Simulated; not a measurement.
**BH₃OF₂: molecular dynamics (part 1 of 3)**

The run: molecular dynamics of BH₃OF₂. Method and program: RKS PBE/def2-SVP.

It belongs to a series of runs on one base structure; here: dynamics from the highest image of the converged band.

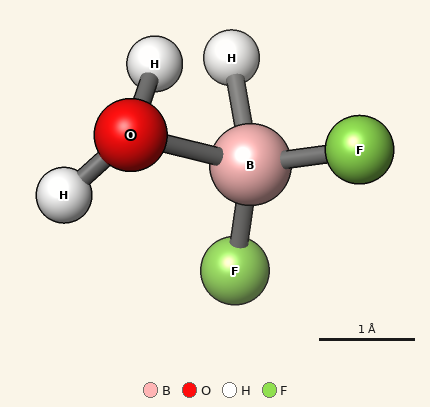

Figure 1. The structure as given in the input (ball-and-stick view, seen at a tilt). Bond lengths as drawn: B–F 1.35 to 1.36 Å, B–H 1.40 Å, B–O 1.56 Å and H–O 0.98 to 1.26 Å.

### Input file
```yaml
crystal:
  periodic: [false, false, false]
  atoms:
    - { symbol: B, position_ang: [0.014892, 0.167897, 0.132558] }
    - { symbol: O, position_ang: [0.016721, 0.034924, 1.686569] }
    - { symbol: H, position_ang: [-0.89515, -0.18589, 1.968268] }
    - { symbol: F, position_ang: [1.140408, -0.308165, -0.429414] }
    - { symbol: F, position_ang: [-1.180489, -0.181055, -0.406168] }
    - { symbol: H, position_ang: [0.093843, 1.564262, 0.187961] }
    - { symbol: H, position_ang: [0.021475, 1.188824, 1.185825] }
basis:
  gaussian: { orbitals: def2-SVP }
hamiltonian:
  xc: pbe
md:
  timestep: 0.5
  n_steps: 200
  ensemble: nve
  temperature: 100.0
  initial_velocities: maxwell_boltzmann
  seed: 10559
```

Launch command:
```bash
dft run input.yaml --threads 1 --pin off --max-ram 2048MiB --backend cpu --events-out ev --progress --plain --runs-dir out
```

### What the program printed
```
Engine: dft, aarch64-unknown-linux-gnu
Functional definition: PBE
  parameter kappa = 0.804
  parameter beta = 0.06672455060314922
  exchange = pbe_x(kappa = kappa, mu = beta*pi^2/3)
  correlation = pbe_c(beta = beta)
767 factors; their error is unknown
mean field evaluation 1: about -8188.8042 eV, gradient 5.4e1 eV
mean field evaluation 2: about -8175.0247 eV, gradient 1.0e2 eV
mean field evaluation 4: about -8193.4502 eV, gradient 5.3e0 eV
mean field evaluation 8: about -8193.4876 eV, gradient 2.4e-1 eV
mean field evaluation 16: about -8193.4545 eV, gradient 1.2e-4 eV
mean field -8193.45446679 eV, -301.1038979316 hartree, gradient 3.5e-5 eV, S^2 0.000000; 0 other end points of the search recorded, 0 dependent functions left out
the calculation of the forces begins
reference -8193.45449331 eV, -301.1038989064 hartree; 17, 17 occupied and 54, 54 virtual orbitals, 767 factors
md step     0: t =     0.00 fs  T =   100.0 K  F+E_penalty+E_count = -8193.45446679 eV  E_kin = 0.064630 eV  conserved = -8193.38983679 eV  (26 SCF iters)
these checks for a lower state are left out or cut short: starts, cluster_reference, orbital_swaps, neighbouring_geometries, increment
767 factors; their error is unknown
mean field -8193.45288212 eV, -301.1038396960 hartree, gradient 1.0e-5 eV, S^2 0.000000; 0 other end points of the search recorded, 0 dependent functions left out
the calculation of the forces begins
reference -8193.45290859 eV, -301.1038406690 hartree; 17, 17 occupied and 54, 54 virtual orbitals, 767 factors
md step     1: t =     0.50 fs  T =    97.6 K  F+E_penalty+E_count = -8193.45288212 eV  E_kin = 0.063057 eV  conserved = -8193.38982548 eV  (31 SCF iters)
[... from here on the SCF iterations and repeated set-up lines of each step are left out, up to the last step ...]
md step     2: t =     1.00 fs  T =    90.7 K  F+E_penalty+E_count = -8193.44838760 eV  E_kin = 0.058604 eV  conserved = -8193.38978321 eV  (30 SCF iters)
md step     3: t =     1.50 fs  T =    80.4 K  F+E_penalty+E_count = -8193.44167147 eV  E_kin = 0.051951 eV  conserved = -8193.38972019 eV  (30 SCF iters)
md step     4: t =     2.00 fs  T =    68.2 K  F+E_penalty+E_count = -8193.43374404 eV  E_kin = 0.044093 eV  conserved = -8193.38965112 eV  (30 SCF iters)
md step     5: t =     2.50 fs  T =    55.9 K  F+E_penalty+E_count = -8193.42570821 eV  E_kin = 0.036118 eV  conserved = -8193.38959006 eV  (31 SCF iters)
md step     6: t =     3.00 fs  T =    44.9 K  F+E_penalty+E_count = -8193.41854039 eV  E_kin = 0.028994 eV  conserved = -8193.38954590 eV  (31 SCF iters)
md step     7: t =     3.50 fs  T =    36.3 K  F+E_penalty+E_count = -8193.41295004 eV  E_kin = 0.023429 eV  conserved = -8193.38952095 eV  (31 SCF iters)
md step     8: t =     4.00 fs  T =    30.7 K  F+E_penalty+E_count = -8193.40933922 eV  E_kin = 0.019826 eV  conserved = -8193.38951363 eV  (31 SCF iters)
md step     9: t =     4.50 fs  T =    28.3 K  F+E_penalty+E_count = -8193.40783108 eV  E_kin = 0.018311 eV  conserved = -8193.38952009 eV  (30 SCF iters)
md step    10: t =     5.00 fs  T =    29.1 K  F+E_penalty+E_count = -8193.40832646 eV  E_kin = 0.018789 eV  conserved = -8193.38953725 eV  (31 SCF iters)
md step    11: t =     5.50 fs  T =    32.5 K  F+E_penalty+E_count = -8193.41055234 eV  E_kin = 0.020989 eV  conserved = -8193.38956291 eV  (31 SCF iters)
md step    12: t =     6.00 fs  T =    37.9 K  F+E_penalty+E_count = -8193.41409553 eV  E_kin = 0.024500 eV  conserved = -8193.38959524 eV  (30 SCF iters)
md step    13: t =     6.50 fs  T =    44.6 K  F+E_penalty+E_count = -8193.41843118 eV  E_kin = 0.028799 eV  conserved = -8193.38963178 eV  (30 SCF iters)
md step    14: t =     7.00 fs  T =    51.5 K  F+E_penalty+E_count = -8193.42296068 eV  E_kin = 0.033292 eV  conserved = -8193.38966897 eV  (30 SCF iters)
md step    15: t =     7.50 fs  T =    57.8 K  F+E_penalty+E_count = -8193.42706950 eV  E_kin = 0.037368 eV  conserved = -8193.38970190 eV  (30 SCF iters)
md step    16: t =     8.00 fs  T =    62.6 K  F+E_penalty+E_count = -8193.43020752 eV  E_kin = 0.040482 eV  conserved = -8193.38972503 eV  (30 SCF iters)
md step    17: t =     8.50 fs  T =    65.4 K  F+E_penalty+E_count = -8193.43198305 eV  E_kin = 0.042251 eV  conserved = -8193.38973240 eV  (27 SCF iters)
md step    18: t =     9.00 fs  T =    65.8 K  F+E_penalty+E_count = -8193.43225395 eV  E_kin = 0.042533 eV  conserved = -8193.38972085 eV  (30 SCF iters)
md step    19: t =     9.50 fs  T =    64.2 K  F+E_penalty+E_count = -8193.43118101 eV  E_kin = 0.041490 eV  conserved = -8193.38969108 eV  (30 SCF iters)
md step    20: t =    10.00 fs  T =    61.2 K  F+E_penalty+E_count = -8193.42921510 eV  E_kin = 0.039566 eV  conserved = -8193.38964937 eV  (31 SCF iters)
md step    21: t =    10.50 fs  T =    57.9 K  F+E_penalty+E_count = -8193.42699931 eV  E_kin = 0.037393 eV  conserved = -8193.38960608 eV  (30 SCF iters)
md step    22: t =    11.00 fs  T =    55.1 K  F+E_penalty+E_count = -8193.42520620 eV  E_kin = 0.035634 eV  conserved = -8193.38957220 eV  (31 SCF iters)
md step    23: t =    11.50 fs  T =    53.9 K  F+E_penalty+E_count = -8193.42436543 eV  E_kin = 0.034811 eV  conserved = -8193.38955479 eV  (31 SCF iters)
md step    24: t =    12.00 fs  T =    54.5 K  F+E_penalty+E_count = -8193.42475318 eV  E_kin = 0.035200 eV  conserved = -8193.38955362 eV  (31 SCF iters)
md step    25: t =    12.50 fs  T =    57.0 K  F+E_penalty+E_count = -8193.42639128 eV  E_kin = 0.036829 eV  conserved = -8193.38956262 eV  (30 SCF iters)
md step    26: t =    13.00 fs  T =    61.2 K  F+E_penalty+E_count = -8193.42914495 eV  E_kin = 0.039573 eV  conserved = -8193.38957233 eV  (30 SCF iters)
md step    27: t =    13.50 fs  T =    67.0 K  F+E_penalty+E_count = -8193.43286575 eV  E_kin = 0.043290 eV  conserved = -8193.38957554 eV  (30 SCF iters)
md step    28: t =    14.00 fs  T =    74.2 K  F+E_penalty+E_count = -8193.43750459 eV  E_kin = 0.047935 eV  conserved = -8193.38956992 eV  (30 SCF iters)
md step    29: t =    14.50 fs  T =    82.9 K  F+E_penalty+E_count = -8193.44315063 eV  E_kin = 0.053592 eV  conserved = -8193.38955824 eV  (30 SCF iters)
md step    30: t =    15.00 fs  T =    93.5 K  F+E_penalty+E_count = -8193.44999281 eV  E_kin = 0.060447 eV  conserved = -8193.38954568 eV  (30 SCF iters)
md step    31: t =    15.50 fs  T =   106.3 K  F+E_penalty+E_count = -8193.45823948 eV  E_kin = 0.068702 eV  conserved = -8193.38953748 eV  (30 SCF iters)
md step    32: t =    16.00 fs  T =   121.5 K  F+E_penalty+E_count = -8193.46804049 eV  E_kin = 0.078504 eV  conserved = -8193.38953610 eV  (30 SCF iters)
md step    33: t =    16.50 fs  T =   139.1 K  F+E_penalty+E_count = -8193.47945187 eV  E_kin = 0.089912 eV  conserved = -8193.38954029 eV  (30 SCF iters)
md step    34: t =    17.00 fs  T =   159.2 K  F+E_penalty+E_count = -8193.49245934 eV  E_kin = 0.102914 eV  conserved = -8193.38954582 eV  (29 SCF iters)
md step    35: t =    17.50 fs  T =   181.8 K  F+E_penalty+E_count = -8193.50705063 eV  E_kin = 0.117503 eV  conserved = -8193.38954779 eV  (26 SCF iters)
md step    36: t =    18.00 fs  T =   207.0 K  F+E_penalty+E_count = -8193.52329943 eV  E_kin = 0.133755 eV  conserved = -8193.38954432 eV  (28 SCF iters)
md step    37: t =    18.50 fs  T =   235.0 K  F+E_penalty+E_count = -8193.54140502 eV  E_kin = 0.151865 eV  conserved = -8193.38954015 eV  (28 SCF iters)
md step    38: t =    19.00 fs  T =   266.3 K  F+E_penalty+E_count = -8193.56163261 eV  E_kin = 0.172085 eV  conserved = -8193.38954810 eV  (28 SCF iters)
md step    39: t =    19.50 fs  T =   301.0 K  F+E_penalty+E_count = -8193.58413600 eV  E_kin = 0.194551 eV  conserved = -8193.38958499 eV  (28 SCF iters)
md step    40: t =    20.00 fs  T =   339.0 K  F+E_penalty+E_count = -8193.60872454 eV  E_kin = 0.219064 eV  conserved = -8193.38966061 eV  (28 SCF iters)
md step    41: t =    20.50 fs  T =   379.0 K  F+E_penalty+E_count = -8193.63474027 eV  E_kin = 0.244979 eV  conserved = -8193.38976119 eV  (28 SCF iters)
md step    42: t =    21.00 fs  T =   420.0 K  F+E_penalty+E_count = -8193.66127548 eV  E_kin = 0.271437 eV  conserved = -8193.38983810 eV  (28 SCF iters)
md step    43: t =    21.50 fs  T =   461.2 K  F+E_penalty+E_count = -8193.68786492 eV  E_kin = 0.298044 eV  conserved = -8193.38982113 eV  (28 SCF iters)
md step    44: t =    22.00 fs  T =   504.0 K  F+E_penalty+E_count = -8193.71542290 eV  E_kin = 0.325752 eV  conserved = -8193.38967043 eV  (28 SCF iters)
md step    45: t =    22.50 fs  T =   552.7 K  F+E_penalty+E_count = -8193.74666150 eV  E_kin = 0.357215 eV  conserved = -8193.38944688 eV  (28 SCF iters)
md step    46: t =    23.00 fs  T =   612.3 K  F+E_penalty+E_count = -8193.78505267 eV  E_kin = 0.395729 eV  conserved = -8193.38932412 eV  (28 SCF iters)
md step    47: t =    23.50 fs  T =   685.2 K  F+E_penalty+E_count = -8193.83229799 eV  E_kin = 0.442823 eV  conserved = -8193.38947532 eV  (27 SCF iters)
md step    48: t =    24.00 fs  T =   767.5 K  F+E_penalty+E_count = -8193.88596547 eV  E_kin = 0.496057 eV  conserved = -8193.38990858 eV  (26 SCF iters)
md step    49: t =    24.50 fs  T =   849.6 K  F+E_penalty+E_count = -8193.93953711 eV  E_kin = 0.549106 eV  conserved = -8193.39043127 eV  (27 SCF iters)
md step    50: t =    25.00 fs  T =   919.8 K  F+E_penalty+E_count = -8193.98528146 eV  E_kin = 0.594486 eV  conserved = -8193.39079580 eV  (27 SCF iters)
md step    51: t =    25.50 fs  T =   970.2 K  F+E_penalty+E_count = -8194.01790040 eV  E_kin = 0.627033 eV  conserved = -8193.39086725 eV  (27 SCF iters)
md step    52: t =    26.00 fs  T =   999.4 K  F+E_penalty+E_count = -8194.03655869 eV  E_kin = 0.645890 eV  conserved = -8193.39066893 eV  (26 SCF iters)
md step    53: t =    26.50 fs  T =  1012.3 K  F+E_penalty+E_count = -8194.04458970 eV  E_kin = 0.654273 eV  conserved = -8193.39031683 eV  (26 SCF iters)
md step    54: t =    27.00 fs  T =  1017.8 K  F+E_penalty+E_count = -8194.04775103 eV  E_kin = 0.657811 eV  conserved = -8193.38993960 eV  (25 SCF iters)
md step    55: t =    27.50 fs  T =  1025.2 K  F+E_penalty+E_count = -8194.05220113 eV  E_kin = 0.662563 eV  conserved = -8193.38963818 eV  (26 SCF iters)
md step    56: t =    28.00 fs  T =  1041.9 K  F+E_penalty+E_count = -8194.06286054 eV  E_kin = 0.673382 eV  conserved = -8193.38947817 eV  (26 SCF iters)
md step    57: t =    28.50 fs  T =  1072.0 K  F+E_penalty+E_count = -8194.08231843 eV  E_kin = 0.692824 eV  conserved = -8193.38949479 eV  (26 SCF iters)
md step    58: t =    29.00 fs  T =  1114.9 K  F+E_penalty+E_count = -8194.11024680 eV  E_kin = 0.720555 eV  conserved = -8193.38969225 eV  (26 SCF iters)
md step    59: t =    29.50 fs  T =  1165.6 K  F+E_penalty+E_count = -8194.14333607 eV  E_kin = 0.753300 eV  conserved = -8193.39003587 eV  (26 SCF iters)
md step    60: t =    30.00 fs  T =  1215.3 K  F+E_penalty+E_count = -8194.17589404 eV  E_kin = 0.785460 eV  conserved = -8193.39043374 eV  (26 SCF iters)
md step    61: t =    30.50 fs  T =  1254.2 K  F+E_penalty+E_count = -8194.20134431 eV  E_kin = 0.810613 eV  conserved = -8193.39073169 eV  (26 SCF iters)
md step    62: t =    31.00 fs  T =  1274.8 K  F+E_penalty+E_count = -8194.21464361 eV  E_kin = 0.823890 eV  conserved = -8193.39075391 eV  (26 SCF iters)
md step    63: t =    31.50 fs  T =  1275.7 K  F+E_penalty+E_count = -8194.21492465 eV  E_kin = 0.824508 eV  conserved = -8193.39041646 eV  (26 SCF iters)
md step    64: t =    32.00 fs  T =  1263.8 K  F+E_penalty+E_count = -8194.20667314 eV  E_kin = 0.816815 eV  conserved = -8193.38985826 eV  (26 SCF iters)
md step    65: t =    32.50 fs  T =  1250.5 K  F+E_penalty+E_count = -8194.19763069 eV  E_kin = 0.808199 eV  conserved = -8193.38943138 eV  (25 SCF iters)
md step    66: t =    33.00 fs  T =  1244.5 K  F+E_penalty+E_count = -8194.19374153 eV  E_kin = 0.804295 eV  conserved = -8193.38944610 eV  (25 SCF iters)
md step    67: t =    33.50 fs  T =  1245.4 K  F+E_penalty+E_count = -8194.19478790 eV  E_kin = 0.804907 eV  conserved = -8193.38988047 eV  (26 SCF iters)
md step    68: t =    34.00 fs  T =  1244.4 K  F+E_penalty+E_count = -8194.19468738 eV  E_kin = 0.804285 eV  conserved = -8193.39040209 eV  (26 SCF iters)
md step    69: t =    34.50 fs  T =  1230.9 K  F+E_penalty+E_count = -8194.18617459 eV  E_kin = 0.795502 eV  conserved = -8193.39067219 eV  (26 SCF iters)
md step    70: t =    35.00 fs  T =  1199.3 K  F+E_penalty+E_count = -8194.16568607 eV  E_kin = 0.775107 eV  conserved = -8193.39057923 eV  (26 SCF iters)
md step    71: t =    35.50 fs  T =  1152.5 K  F+E_penalty+E_count = -8194.13508015 eV  E_kin = 0.744855 eV  conserved = -8193.39022533 eV  (26 SCF iters)
md step    72: t =    36.00 fs  T =  1099.2 K  F+E_penalty+E_count = -8194.10019401 eV  E_kin = 0.710403 eV  conserved = -8193.38979097 eV  (26 SCF iters)
md step    73: t =    36.50 fs  T =  1050.1 K  F+E_penalty+E_count = -8194.06810740 eV  E_kin = 0.678676 eV  conserved = -8193.38943113 eV  (26 SCF iters)
md step    74: t =    37.00 fs  T =  1014.1 K  F+E_penalty+E_count = -8194.04468661 eV  E_kin = 0.655445 eV  conserved = -8193.38924156 eV  (25 SCF iters)
md step    75: t =    37.50 fs  T =   996.1 K  F+E_penalty+E_count = -8194.03301058 eV  E_kin = 0.643747 eV  conserved = -8193.38926328 eV  (26 SCF iters)
md step    76: t =    38.00 fs  T =   995.2 K  F+E_penalty+E_count = -8194.03267512 eV  E_kin = 0.643182 eV  conserved = -8193.38949358 eV  (26 SCF iters)
md step    77: t =    38.50 fs  T =  1005.7 K  F+E_penalty+E_count = -8194.03985135 eV  E_kin = 0.649967 eV  conserved = -8193.38988393 eV  (26 SCF iters)
md step    78: t =    39.00 fs  T =  1017.8 K  F+E_penalty+E_count = -8194.04812766 eV  E_kin = 0.657801 eV  conserved = -8193.39032630 eV  (26 SCF iters)
md step    79: t =    39.50 fs  T =  1020.7 K  F+E_penalty+E_count = -8194.05031174 eV  E_kin = 0.659667 eV  conserved = -8193.39064523 eV  (26 SCF iters)
md step    80: t =    40.00 fs  T =  1006.6 K  F+E_penalty+E_count = -8194.04122317 eV  E_kin = 0.650585 eV  conserved = -8193.39063799 eV  (25 SCF iters)
md step    81: t =    40.50 fs  T =   975.6 K  F+E_penalty+E_count = -8194.02075061 eV  E_kin = 0.630548 eV  conserved = -8193.39020294 eV  (26 SCF iters)
md step    82: t =    41.00 fs  T =   937.2 K  F+E_penalty+E_count = -8193.99521979 eV  E_kin = 0.605715 eV  conserved = -8193.38950435 eV  (25 SCF iters)
md step    83: t =    41.50 fs  T =   906.4 K  F+E_penalty+E_count = -8193.97479841 eV  E_kin = 0.585826 eV  conserved = -8193.38897244 eV  (26 SCF iters)
md step    84: t =    42.00 fs  T =   894.6 K  F+E_penalty+E_count = -8193.96719538 eV  E_kin = 0.578204 eV  conserved = -8193.38899091 eV  (26 SCF iters)
md step    85: t =    42.50 fs  T =   901.5 K  F+E_penalty+E_count = -8193.97218402 eV  E_kin = 0.582653 eV  conserved = -8193.38953084 eV  (26 SCF iters)
md step    86: t =    43.00 fs  T =   915.7 K  F+E_penalty+E_count = -8193.98198406 eV  E_kin = 0.591799 eV  conserved = -8193.39018460 eV  (26 SCF iters)
md step    87: t =    43.50 fs  T =   923.0 K  F+E_penalty+E_count = -8193.98705728 eV  E_kin = 0.596504 eV  conserved = -8193.39055330 eV  (26 SCF iters)
md step    88: t =    44.00 fs  T =   915.1 K  F+E_penalty+E_count = -8193.98197584 eV  E_kin = 0.591456 eV  conserved = -8193.39051964 eV  (26 SCF iters)
md step    89: t =    44.50 fs  T =   893.0 K  F+E_penalty+E_count = -8193.96735062 eV  E_kin = 0.577141 eV  conserved = -8193.39020964 eV  (26 SCF iters)
md step    90: t =    45.00 fs  T =   863.8 K  F+E_penalty+E_count = -8193.94810157 eV  E_kin = 0.558279 eV  conserved = -8193.38982271 eV  (26 SCF iters)
md step    91: t =    45.50 fs  T =   837.0 K  F+E_penalty+E_count = -8193.93045100 eV  E_kin = 0.540937 eV  conserved = -8193.38951411 eV  (26 SCF iters)
md step    92: t =    46.00 fs  T =   820.2 K  F+E_penalty+E_count = -8193.91944259 eV  E_kin = 0.530075 eV  conserved = -8193.38936730 eV  (26 SCF iters)
md step    93: t =    46.50 fs  T =   817.1 K  F+E_penalty+E_count = -8193.91753129 eV  E_kin = 0.528122 eV  conserved = -8193.38940951 eV  (26 SCF iters)
md step    94: t =    47.00 fs  T =   827.0 K  F+E_penalty+E_count = -8193.92408862 eV  E_kin = 0.534458 eV  conserved = -8193.38963081 eV  (25 SCF iters)
md step    95: t =    47.50 fs  T =   844.2 K  F+E_penalty+E_count = -8193.93556795 eV  E_kin = 0.545581 eV  conserved = -8193.38998679 eV  (26 SCF iters)
md step    96: t =    48.00 fs  T =   860.1 K  F+E_penalty+E_count = -8193.94628908 eV  E_kin = 0.555905 eV  conserved = -8193.39038366 eV  (26 SCF iters)
md step    97: t =    48.50 fs  T =   865.5 K  F+E_penalty+E_count = -8193.95002783 eV  E_kin = 0.559363 eV  conserved = -8193.39066511 eV  (26 SCF iters)
md step    98: t =    49.00 fs  T =   853.9 K  F+E_penalty+E_count = -8193.94250621 eV  E_kin = 0.551858 eV  conserved = -8193.39064800 eV  (26 SCF iters)
md step    99: t =    49.50 fs  T =   826.1 K  F+E_penalty+E_count = -8193.92413212 eV  E_kin = 0.533888 eV  conserved = -8193.39024430 eV  (26 SCF iters)
md step   100: t =    50.00 fs  T =   791.4 K  F+E_penalty+E_count = -8193.90112346 eV  E_kin = 0.511506 eV  conserved = -8193.38961709 eV  (26 SCF iters)
md step   101: t =    50.50 fs  T =   763.9 K  F+E_penalty+E_count = -8193.88286886 eV  E_kin = 0.493695 eV  conserved = -8193.38917351 eV  (26 SCF iters)
md step   102: t =    51.00 fs  T =   753.0 K  F+E_penalty+E_count = -8193.87589935 eV  E_kin = 0.486641 eV  conserved = -8193.38925876 eV  (26 SCF iters)
md step   103: t =    51.50 fs  T =   756.8 K  F+E_penalty+E_count = -8193.87893098 eV  E_kin = 0.489117 eV  conserved = -8193.38981436 eV  (26 SCF iters)
md step   104: t =    52.00 fs  T =   763.2 K  F+E_penalty+E_count = -8193.88371169 eV  E_kin = 0.493284 eV  conserved = -8193.39042745 eV  (26 SCF iters)
md step   105: t =    52.50 fs  T =   758.6 K  F+E_penalty+E_count = -8193.88099384 eV  E_kin = 0.490283 eV  conserved = -8193.39071130 eV  (26 SCF iters)
md step   106: t =    53.00 fs  T =   736.1 K  F+E_penalty+E_count = -8193.86632476 eV  E_kin = 0.475759 eV  conserved = -8193.39056531 eV  (26 SCF iters)
md step   107: t =    53.50 fs  T =   698.8 K  F+E_penalty+E_count = -8193.84177745 eV  E_kin = 0.451644 eV  conserved = -8193.39013315 eV  (26 SCF iters)
md step   108: t =    54.00 fs  T =   656.6 K  F+E_penalty+E_count = -8193.81396332 eV  E_kin = 0.424331 eV  conserved = -8193.38963280 eV  (26 SCF iters)
md step   109: t =    54.50 fs  T =   621.2 K  F+E_penalty+E_count = -8193.79072571 eV  E_kin = 0.401488 eV  conserved = -8193.38923785 eV  (26 SCF iters)
```

Time and hardware: the PBE/def2-SVP dynamics run behind this (7 atoms in its input) took 4.7 min of wall time on one thread of Arm Neoverse V1, with a peak memory of 0.11 GiB. The host was shared with other jobs. The program was a development build.
